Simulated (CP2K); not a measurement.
# Inner-shell spectrum of 2-methylfuran, part 2 of 2

Aim: the absorption lines of gas-phase 2-methylfuran (C K edge), atom by atom, and how they depend on functional, basis and the core-level correction.

CP2K 2026.2; core excitations of 2-methylfuran by linear-response TDDFT with core-valence separation.

So far. Step 2 (Geometry): The optimisation converged. Bond lengths (Å): C1–C2 1.486, C2–C3 1.369, C2–O6 1.381, C3–C4 1.435, C4–C5 1.364, C5–O6 1.378, C–H 1.083 to 1.100.

## 4. GW2X correction, C K edge

Level of this step: core excitations by linear-response TDDFT with core-valence separation, all-electron GAPW, PBEh(45%), GW2X correction of the core level (CP2K).

Changed: GW2X switched on. The orbitals of the earlier run with this functional and basis are copied in, so most of the SCF is skipped.

The input, run.inp:

```
&GLOBAL
  PROJECT mol
  RUN_TYPE ENERGY
  PRINT_LEVEL LOW
  PREFERRED_DIAG_LIBRARY SCALAPACK
&END GLOBAL
&FORCE_EVAL
  &DFT
    BASIS_SET_FILE_NAME EMSL_BASIS_SETS
    POTENTIAL_FILE_NAME POTENTIAL
    AUTO_BASIS RI_XAS MEDIUM
    CHARGE 0
    &MGRID
      CUTOFF 300
      REL_CUTOFF 50
      NGRIDS 5
    &END MGRID
    &QS
      METHOD GAPW
    &END QS
    &POISSON
      PERIODIC NONE
      PSOLVER WAVELET
    &END POISSON
    &SCF
      SCF_GUESS RESTART
      EPS_SCF 1.0E-07
      MAX_SCF 60
    &END SCF
    &XC
      &XC_FUNCTIONAL
        &HYB_GGA_XC_PBEH
          _BETA 0.45
        &END HYB_GGA_XC_PBEH
      &END XC_FUNCTIONAL
      &HF
        FRACTION 0.45
        &MEMORY
          MAX_MEMORY 4800
        &END MEMORY
      &END HF
    &END XC
    &XAS_TDP
      &DONOR_STATES
        DEFINE_EXCITED BY_INDEX
        ATOM_LIST 1 2 3 4 5
        STATE_TYPES 1s 1s 1s 1s 1s
        N_SEARCH 6
        LOCALIZE
      &END DONOR_STATES
      TAMM_DANCOFF T
      N_EXCITED 30
      GRID C 150 200
      &KERNEL
        RI_REGION 3
        &XC_FUNCTIONAL
          &HYB_GGA_XC_PBEH
            _BETA 0.45
          &END HYB_GGA_XC_PBEH
        &END XC_FUNCTIONAL
        &EXACT_EXCHANGE
          FRACTION 0.45
        &END EXACT_EXCHANGE
      &END KERNEL
      &GW2X
      &END GW2X
    &END XAS_TDP
    &LOCALIZE
    &END LOCALIZE
  &END DFT
  &SUBSYS
    &CELL
      ABC 14 14 14
      PERIODIC NONE
    &END CELL
    &TOPOLOGY
      &CENTER_COORDINATES
      &END CENTER_COORDINATES
    &END TOPOLOGY
    &COORD
      C     1.908216    0.161928    0.158897
      C     0.432689    0.037224    0.033802
      C    -0.451355   -1.000201    0.163575
      C    -1.762155   -0.468521   -0.079082
      C    -1.593539    0.858798   -0.342747
      O    -0.257627    1.191715   -0.278164
      H     2.185946    0.872030    0.951781
      H     2.363714    0.518863   -0.776779
      H     2.343732   -0.814204    0.402714
      H    -0.195682   -2.026198    0.404835
      H    -2.705317   -1.003481   -0.059023
      H    -2.268623    1.672046   -0.579809
    &END COORD
    &KIND C
      BASIS_SET aug-cc-pVDZ
      POTENTIAL ALL
    &END KIND
    &KIND O
      BASIS_SET aug-cc-pVDZ
      POTENTIAL ALL
    &END KIND
    &KIND H
      BASIS_SET aug-cc-pVDZ
      POTENTIAL ALL
    &END KIND
  &END SUBSYS
&END FORCE_EVAL
```

Started as:

```console
$ OMP_NUM_THREADS=2 cp2k.psmp -i run.inp -o run.out
```

Numbers of over 12 decimals in the logs are rounded to 6 here.

Output:

```text
 [... SCF ...]
 Total energy:                                              -269.085826
 [...]
  # Start of calculations for donor state of type 1s for atom   3 of kind C
    The following localized MO(s) have been associated with the donor state(s)
    based on the overlap with the components of a minimal STO basis:
                                             Spin   MO index     overlap(sum)
                                                1          6          0.97799
    The next best overlap for spin 1 is 0.00000 for MO with index    1
    Mulliken population analysis retricted to the associated MO(s) yields:
                                                  Spin  MO index     charge
                                                     1         6      0.976
    - GW2X correction for donor MO with spin  1 and MO index    6:
                             iteration                convergence (eV)
                                     1                       11.291646
                                     2                        1.861498
                                     3                        0.021107
                                     4                        0.000002
      Final GW2X shift for this donor MO (eV):   5.928696
    Calculations done:
    First singlet XAS excitation energy (eV):                288.081075
    Ionization potentials for XPS (GW2X):                    291.703480
  # Start of calculations for donor state of type 1s for atom   4 of kind C
    The following localized MO(s) have been associated with the donor state(s)
    based on the overlap with the components of a minimal STO basis:
                                             Spin   MO index     overlap(sum)
                                                1          5          0.98121
    The next best overlap for spin 1 is 0.00000 for MO with index    1
    Mulliken population analysis retricted to the associated MO(s) yields:
                                                  Spin  MO index     charge
                                                     1         5      0.980
    - GW2X correction for donor MO with spin  1 and MO index    5:
                             iteration                convergence (eV)
[...]
Final GW2X shift for this donor MO (eV):   5.975138
    Calculations done:
    First singlet XAS excitation energy (eV):                287.996374
    Ionization potentials for XPS (GW2X):                    291.846262
  # Computing the RI 3-center Exchange integrals for batch    2(/   3) of 1 atoms of kind: C
  # Start of calculations for donor state of type 1s for atom   5 of kind C
    The following localized MO(s) have been associated with the donor state(s)
    based on the overlap with the components of a minimal STO basis:
                                             Spin   MO index     overlap(sum)
[...]
The next best overlap for spin 1 is 0.00000 for MO with index    1
    Mulliken population analysis retricted to the associated MO(s) yields:
                                                  Spin  MO index     charge
[...]
- GW2X correction for donor MO with spin  1 and MO index    3:
                             iteration                convergence (eV)
[...]
Final GW2X shift for this donor MO (eV):   5.813290
    Calculations done:
    First singlet XAS excitation energy (eV):                288.569138
    Ionization potentials for XPS (GW2X):                    293.011111
  # Computing the RI 3-center Exchange integrals for batch    3(/   3) of 2 atoms of kind: C
  # Start of calculations for donor state of type 1s for atom   1 of kind C
    The following localized MO(s) have been associated with the donor state(s)
    based on the overlap with the components of a minimal STO basis:
                                             Spin   MO index     overlap(sum)
[...]
The next best overlap for spin 1 is 0.00000 for MO with index    1
    Mulliken population analysis retricted to the associated MO(s) yields:
                                                  Spin  MO index     charge
[...]
- GW2X correction for donor MO with spin  1 and MO index    4:
                             iteration                convergence (eV)
[...]
Final GW2X shift for this donor MO (eV):   6.423663
    Calculations done:
    First singlet XAS excitation energy (eV):                290.448514
    Ionization potentials for XPS (GW2X):                    292.492501
  # Start of calculations for donor state of type 1s for atom   2 of kind C
    The following localized MO(s) have been associated with the donor state(s)
    based on the overlap with the components of a minimal STO basis:
                                             Spin   MO index     overlap(sum)
                                                1          2          0.98737
    The next best overlap for spin 1 is 0.00000 for MO with index    1
    Mulliken population analysis retricted to the associated MO(s) yields:
                                                  Spin  MO index     charge
                                                     1         2      0.987
    - GW2X correction for donor MO with spin  1 and MO index    2:
                             iteration                convergence (eV)
[...]
3                        0.032273
                                     4                        0.000006
      Final GW2X shift for this donor MO (eV):   5.517312
    Calculations done:
    First singlet XAS excitation energy (eV):                288.470028
    Ionization potentials for XPS (GW2X):                    292.985776
  !===========================================================================!
  !     End of TDDFPT driven X-rays absorption spectroscopy calculations      !
  !===========================================================================!
 ENERGY| Total FORCE_EVAL ( QS ) energy [hartree]           -267.684898
```

The job ended after 47 s (2 threads of Arm Neoverse V1, shared host; peak memory 2.3 GiB).

The closing ENERGY line (-267.685 Ha) differs from the SCF total energy (-269.086 Ha); it is printed after the GW2X step and isn't used here.

Against PBEh(45%) in aug-cc-pVDZ, the leading lines move by +6.43 eV (C1, to 290.45), +5.52 eV (C2, to 288.47), +5.93 eV (C3, to 288.08), +5.98 eV (C4, to 288.00) and +5.81 eV (C5, to 288.57).

| atom | GW2X shift (eV) | core ionisation energy (eV) | leading line (eV) | term value (eV) |
| --- | --- | --- | --- | --- |
| C1 | 6.42 | 292.49 | 290.45 | 2.04 |
| C2 | 5.52 | 292.99 | 288.47 | 4.52 |
| C3 | 5.93 | 291.70 | 288.08 | 3.62 |
| C4 | 5.98 | 291.85 | 288.00 | 3.85 |
| C5 | 5.81 | 293.01 | 288.57 | 4.44 |

## 5. Another basis, C K edge

Changed: basis from aug-cc-pVDZ to pc-2.

The input, run.inp:

```
&GLOBAL
  PROJECT mol
  RUN_TYPE ENERGY
  PRINT_LEVEL LOW
  PREFERRED_DIAG_LIBRARY SCALAPACK
&END GLOBAL
&FORCE_EVAL
  &DFT
    BASIS_SET_FILE_NAME EMSL_BASIS_SETS
    POTENTIAL_FILE_NAME POTENTIAL
    AUTO_BASIS RI_XAS MEDIUM
    CHARGE 0
    &MGRID
      CUTOFF 300
      REL_CUTOFF 50
      NGRIDS 5
    &END MGRID
    &QS
      METHOD GAPW
    &END QS
    &POISSON
      PERIODIC NONE
      PSOLVER WAVELET
    &END POISSON
    &SCF
      SCF_GUESS ATOMIC
      EPS_SCF 1.0E-07
      MAX_SCF 60
    &END SCF
    &XC
      &XC_FUNCTIONAL
        &HYB_GGA_XC_PBEH
          _BETA 0.45
        &END HYB_GGA_XC_PBEH
      &END XC_FUNCTIONAL
      &HF
        FRACTION 0.45
        &MEMORY
          MAX_MEMORY 4800
        &END MEMORY
      &END HF
    &END XC
    &XAS_TDP
      &DONOR_STATES
        DEFINE_EXCITED BY_INDEX
        ATOM_LIST 1 2 3 4 5
        STATE_TYPES 1s 1s 1s 1s 1s
        N_SEARCH 6
        LOCALIZE
      &END DONOR_STATES
      TAMM_DANCOFF T
      N_EXCITED 30
      GRID C 150 200
      &KERNEL
        RI_REGION 3
        &XC_FUNCTIONAL
          &HYB_GGA_XC_PBEH
            _BETA 0.45
          &END HYB_GGA_XC_PBEH
        &END XC_FUNCTIONAL
        &EXACT_EXCHANGE
          FRACTION 0.45
        &END EXACT_EXCHANGE
      &END KERNEL
    &END XAS_TDP
    &LOCALIZE
    &END LOCALIZE
  &END DFT
  &SUBSYS
    &CELL
      ABC 14 14 14
      PERIODIC NONE
    &END CELL
    &TOPOLOGY
      &CENTER_COORDINATES
      &END CENTER_COORDINATES
    &END TOPOLOGY
    &COORD
      C     1.908216    0.161928    0.158897
      C     0.432689    0.037224    0.033802
      C    -0.451355   -1.000201    0.163575
      C    -1.762155   -0.468521   -0.079082
      C    -1.593539    0.858798   -0.342747
      O    -0.257627    1.191715   -0.278164
      H     2.185946    0.872030    0.951781
      H     2.363714    0.518863   -0.776779
      H     2.343732   -0.814204    0.402714
      H    -0.195682   -2.026198    0.404835
      H    -2.705317   -1.003481   -0.059023
      H    -2.268623    1.672046   -0.579809
    &END COORD
    &KIND C
      BASIS_SET pc-2
      POTENTIAL ALL
    &END KIND
    &KIND O
      BASIS_SET pc-2
      POTENTIAL ALL
    &END KIND
    &KIND H
      BASIS_SET pc-2
      POTENTIAL ALL
    &END KIND
  &END SUBSYS
&END FORCE_EVAL
```

Output:

```text
 [... SCF ...]
 Total energy:                                              -269.151893
 [...]
  # Start of calculations for donor state of type 1s for atom   3 of kind C
    The following localized MO(s) have been associated with the donor state(s)
    based on the overlap with the components of a minimal STO basis:
                                             Spin   MO index     overlap(sum)
                                                1          6          0.99879
[...]
Mulliken population analysis retricted to the associated MO(s) yields:
                                                  Spin  MO index     charge
                                                     1         2      0.999
    Calculations done:
    First singlet XAS excitation energy (eV):                282.668315
  !===========================================================================!
  !     End of TDDFPT driven X-rays absorption spectroscopy calculations      !
  !===========================================================================!
 ENERGY| Total FORCE_EVAL ( QS ) energy [hartree]           -269.151893
```

Elapsed: 2.4 min, on 2 threads; peak memory 3.5 GiB.

Against PBEh(45%) in aug-cc-pVDZ, the leading lines move by -0.28 eV (C2, to 282.67), -0.29 eV (C3, to 281.86), -0.31 eV (C4, to 281.71) and -0.30 eV (C5, to 282.46); the strength of C2's goes from 0.0564 to 0.0595. For C1 the rule picks another line of the list in the two runs, so no shift is given. The next line of C2 over the strength cut lies 3.48 eV higher, against 2.95.

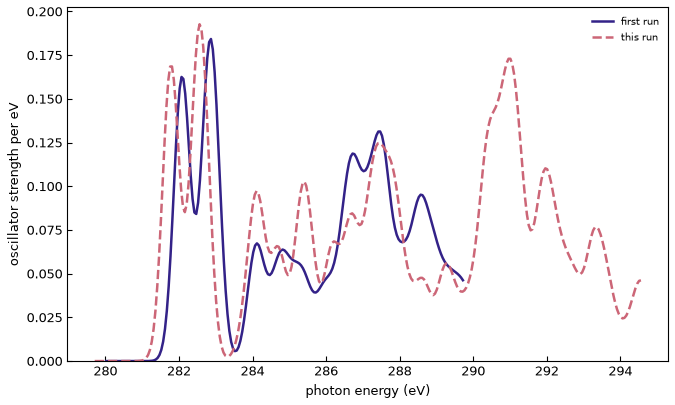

This run beside the first.

## 6. A changed run, C K edge

In this try the input is made faulty on purpose, to show what that does.

The input, run.inp:

```
&GLOBAL
  PROJECT mol
  RUN_TYPE ENERGY
  PRINT_LEVEL LOW
  PREFERRED_DIAG_LIBRARY SCALAPACK
&END GLOBAL
&FORCE_EVAL
  &DFT
    BASIS_SET_FILE_NAME EMSL_BASIS_SETS
    POTENTIAL_FILE_NAME POTENTIAL
    AUTO_BASIS RI_XAS MEDIUM
    CHARGE 0
    &MGRID
      CUTOFF 300
      REL_CUTOFF 50
      NGRIDS 5
    &END MGRID
    &QS
      METHOD GAPW
    &END QS
    &POISSON
      PERIODIC NONE
      PSOLVER WAVELET
    &END POISSON
    &SCF
      SCF_GUESS RESTART
      EPS_SCF 1.0E-07
      MAX_SCF 60
    &END SCF
    &XC
      &XC_FUNCTIONAL
        &HYB_GGA_XC_PBEH
          _BETA 0.45
        &END HYB_GGA_XC_PBEH
      &END XC_FUNCTIONAL
      &HF
        FRACTION 0.45
        &MEMORY
          MAX_MEMORY 4800
        &END MEMORY
      &END HF
    &END XC
    &XAS_TDP
      &DONOR_STATES
        DEFINE_EXCITED BY_INDEX
        ATOM_LIST 1 2 3 4 5
        STATE_TYPES 1s 1s 1s 1s 1s
        N_SEARCH 6
        LOCALIZE
      &END DONOR_STATES
      TAMM_DANCOFF T
      N_EXCITED 2
      GRID C 150 200
      &KERNEL
        RI_REGION 3
        &XC_FUNCTIONAL
          &HYB_GGA_XC_PBEH
            _BETA 0.45
          &END HYB_GGA_XC_PBEH
        &END XC_FUNCTIONAL
        &EXACT_EXCHANGE
          FRACTION 0.45
        &END EXACT_EXCHANGE
      &END KERNEL
    &END XAS_TDP
    &LOCALIZE
    &END LOCALIZE
  &END DFT
  &SUBSYS
    &CELL
      ABC 14 14 14
      PERIODIC NONE
    &END CELL
    &TOPOLOGY
      &CENTER_COORDINATES
      &END CENTER_COORDINATES
    &END TOPOLOGY
    &COORD
      C     1.908216    0.161928    0.158897
      C     0.432689    0.037224    0.033802
      C    -0.451355   -1.000201    0.163575
      C    -1.762155   -0.468521   -0.079082
      C    -1.593539    0.858798   -0.342747
      O    -0.257627    1.191715   -0.278164
      H     2.185946    0.872030    0.951781
      H     2.363714    0.518863   -0.776779
      H     2.343732   -0.814204    0.402714
      H    -0.195682   -2.026198    0.404835
      H    -2.705317   -1.003481   -0.059023
      H    -2.268623    1.672046   -0.579809
    &END COORD
    &KIND C
      BASIS_SET aug-cc-pVDZ
      POTENTIAL ALL
    &END KIND
    &KIND O
      BASIS_SET aug-cc-pVDZ
      POTENTIAL ALL
    &END KIND
    &KIND H
      BASIS_SET aug-cc-pVDZ
      POTENTIAL ALL
    &END KIND
  &END SUBSYS
&END FORCE_EVAL
```

Output:

```text
 [... SCF ...]
 Total energy:                                              -269.085826
 [...]
  # Start of calculations for donor state of type 1s for atom   3 of kind C
    The following localized MO(s) have been associated with the donor state(s)
    based on the overlap with the components of a minimal STO basis:
                                             Spin   MO index     overlap(sum)
                                                1          6          0.97799
[...]
Mulliken population analysis retricted to the associated MO(s) yields:
                                                  Spin  MO index     charge
                                                     1         2      0.987
    Calculations done:
    First singlet XAS excitation energy (eV):                282.952716
  !===========================================================================!
  !     End of TDDFPT driven X-rays absorption spectroscopy calculations      !
  !===========================================================================!
 ENERGY| Total FORCE_EVAL ( QS ) energy [hartree]           -269.085826
```

Elapsed: 42 s, on 2 threads; peak memory 2.2 GiB; 75 s of CPU time.

The input has a fault: far too few excited states. Against PBEh(45%) in aug-cc-pVDZ, the leading lines stay where they were.

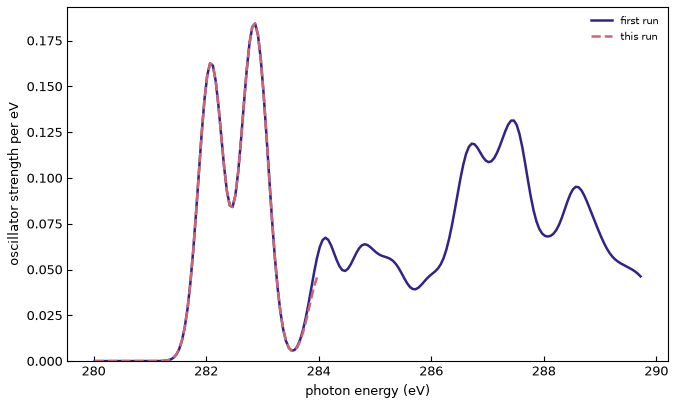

This run beside the first.

## 7. The C K edge level by level

| level | exact exchange (%) | C1 (eV) | C2 (eV) | C3 (eV) | C4 (eV) | C5 (eV) |
| --- | --- | --- | --- | --- | --- | --- |
| PBEh(45%) | 45 | 284.02 | 282.95 | 282.15 | 282.02 | 282.76 |
| PBEh(45%) + GW2X | 45 | 290.45 | 288.47 | 288.08 | 288.00 | 288.57 |

Leading lines.

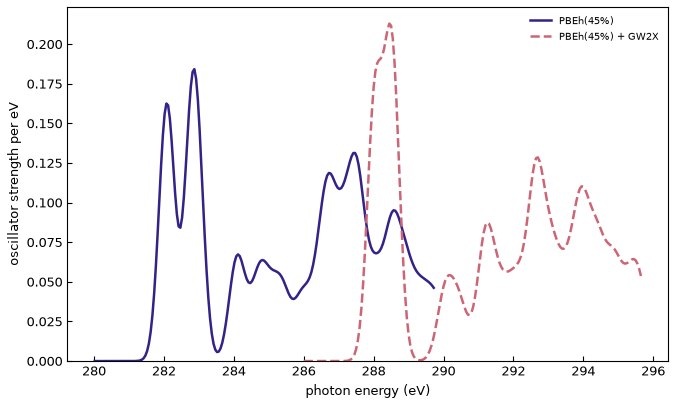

The spectrum at each level.

## 8. Outcome

```yaml
c_1s_ionisation_energy_pbeh_45_gw2x: C1 292.49, C2 292.99, C3 291.70, C4 291.85 and C5 293.01 eV
c_k_edge_leading_lines_pbeh_45_gw2x: C1 290.45 eV, C2 288.47 eV, C3 288.08 eV, C4 288.00 eV and C5 288.57 eV
```

In words: At PBEh(45%) + GW2X the leading lines run from C4 (bonded to 2 C and H) to C1 (bonded to C and 3 H) over 2.45 eV. Not shown: PBE at the C K edge, which gave a spurious low root or one that runs against the share of exact exchange. Lines are vertical, at one geometry, with no vibrational structure. GW2X ionisation energies and lines can be off by 1 to 2 eV either way, and a good line position may hide errors that cancel. These values hold no scalar relativity, about 0.1 eV for C 1s. Rydberg lines, and the discretised continuum above threshold, depend on the basis and the box.

[Banner, clock and machine lines of the logs are left out without a mark of their own.]

[Logs are printed without paths, hosts, clocks, repeated set-up lines and the standing remarks that a program may print on its own settings, such as how far it seeks lower states.]

[Hosts, paths, dates, database ids (printed as entryN), source tags and the programs' standing remarks are cut or masked in the printed files.]
